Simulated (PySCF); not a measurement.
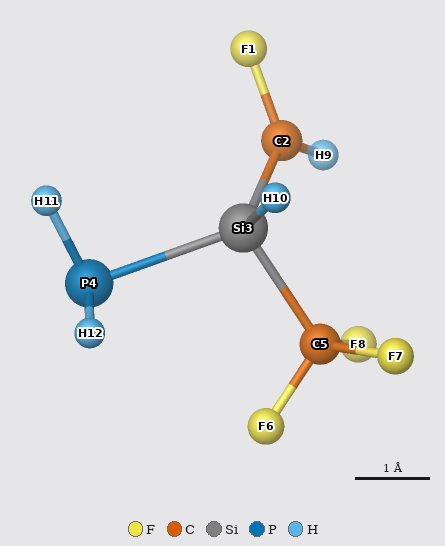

*The structure (ball-and-stick view, seen at a tilt; atoms are numbered from 1 in the order of the input).*

# Run report: C$_{2}$H$_{4}$F$_{4}$PSi, EPR calculation

System: C$_{2}$H$_{4}$F$_{4}$PSi, multiplicity 2.
Method: UKS B3LYP, pcH-1 on C F H P Si, non-relativistic, mean-field spin-orbit, GIAO (PySCF 2.14.0).

It belongs to a series of runs on one base structure; here: H removed from sp3 C.

### The input
```
{"job": {"kind": "epr", "basis": "pcH-1"}, "charge": 0, "multiplicity": 2}
F      0.433537     2.733416     1.074805
C     -0.360078     1.706317     0.754708
Si     0.302797     0.314083    -0.257640
P      1.677312    -1.091359     0.841119
C     -1.263466    -0.799704    -0.572950
F     -0.981202    -2.111852    -0.422096
F     -1.749725    -0.667604    -1.820395
F     -2.287118    -0.537877     0.260696
H     -1.319301     1.774817     1.248645
H      0.727005     0.755160    -1.593286
H      2.788354    -0.262802     0.753984
H      2.033083    -1.813279    -0.293619
```

The first line tells a small driver script what to run in PySCF; the rest is the geometry in Å.

Run as:
```bash
OMP_NUM_THREADS=1 python <driver script> task.json out
```

### Log
```
UKS, coarse grid
  cycle   1  E = -1108.66707753  |g| = 6.95e-01
  cycle   2  E = -1108.42731035  |g| = 1.15e+00
  cycle   3  E = -1108.81508619  |g| = 5.88e-02
  cycle   4  E = -1108.81568108  |g| = 4.54e-02
  cycle   5  E = -1108.81631023  |g| = 9.89e-03
  cycle   6  E = -1108.81634302  |g| = 2.23e-03
  cycle   7  E = -1108.81634499  |g| = 9.41e-04
UKS, final grid
  cycle   1  E = -1108.81644679  |g| = 9.76e-04
  cycle   2  E = -1108.81644659  |g| = 1.28e-03
  cycle   3  E = -1108.81644726  |g| = 1.77e-04
  cycle   4  E = -1108.81644727  |g| = 5.66e-05
  cycle   5  E = -1108.81644727  |g| = 2.30e-05
E = -1108.81644727 Eh   <S^2> = 0.7535 (exact 0.7500)
g shifts (ppm)      1          2          3
  rmc          -192       -192       -192
  gc             -3         30         28
  oz_so          12       2465       3471
  total        -182       2303       3308
hyperfine (MHz)  atom isotope    a_iso     a_fc   dipolar eigenvalues
    0   19F     154.77     153.76   -295.07   -262.28    557.35
    1   13C      93.47      93.38    -78.18    -75.13    153.31
    2  29Si      46.48      46.54     -2.42     -0.73      3.16
    3   31P      69.57      69.75    -19.14    -17.81     36.95
    4   13C      -0.89      -0.89     -0.74     -0.45      1.19
    5   19F      -3.09      -3.09     -2.35      0.39      1.96
    6   19F      -3.31      -3.32     -2.28     -0.22      2.49
    7   19F       1.14       1.14     -4.14      0.00      4.14
    8    1H     -59.10     -59.15    -35.17     -1.91     37.07
    9    1H      41.84      41.84     -3.45     -2.02      5.48
   10    1H      -2.93      -2.93     -2.11     -0.88      2.99
   11    1H       7.79       7.78     -1.93     -0.31      2.24
```

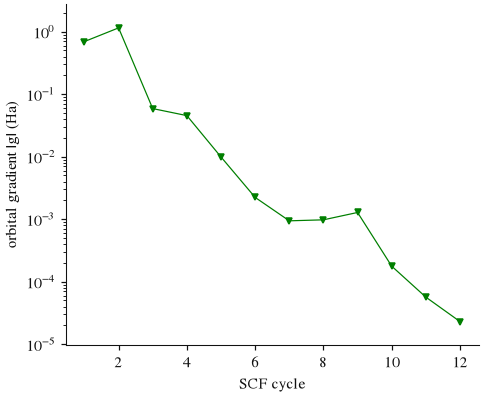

*Convergence of the self-consistent field: orbital gradient |g| against the SCF cycle.*

All cycles printed in the log are drawn one after another.

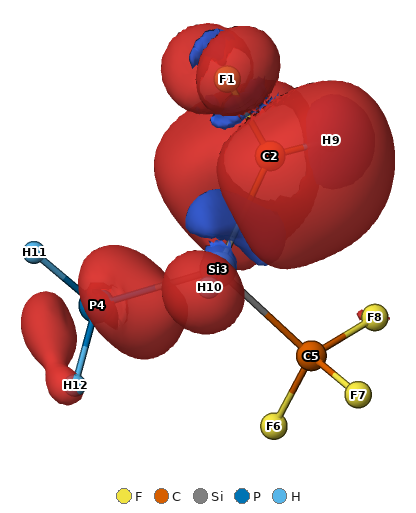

*Isosurfaces of the spin density (α minus β) at +0.005 (red) and −0.005 e/Å³ (blue), seen face on.*

The unpaired spin (1 electron) lies mostly on C2 (about 0.7), F1 (about 0.1) and Si3 (about 0.1), in electrons by Hirshfeld's partition.

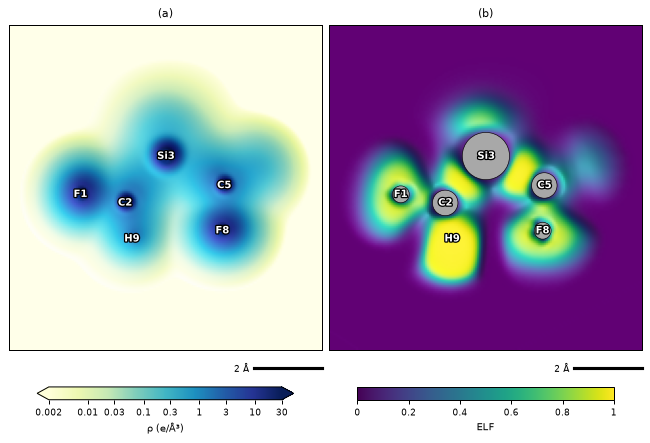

*(a) electron density; (b) ELF on the plane of atoms F1, C2 and H9. Grey discs, where drawn, cover atomic cores.*

The section cuts through F, C, Si and H sites. C–Si (1.95 Å): ρ is about 0.93 e/Å³ halfway; the ELF peaks at about 1 between the atoms (a shared electron pair).

### Results in brief

| quantity | value |
| --- | --- |
| outcome | converged |
| total energy | −1108.816447 hartree |
| ⟨S²⟩ | 0.754 |
| isotropic g | 2.0041 |
| hardware | 1 CPU thread, shared host |
| wall time | 82 s |
| peak memory | 0.92 GiB |

Hardware used: one thread of Arm Neoverse V1. The machine was shared with other jobs.
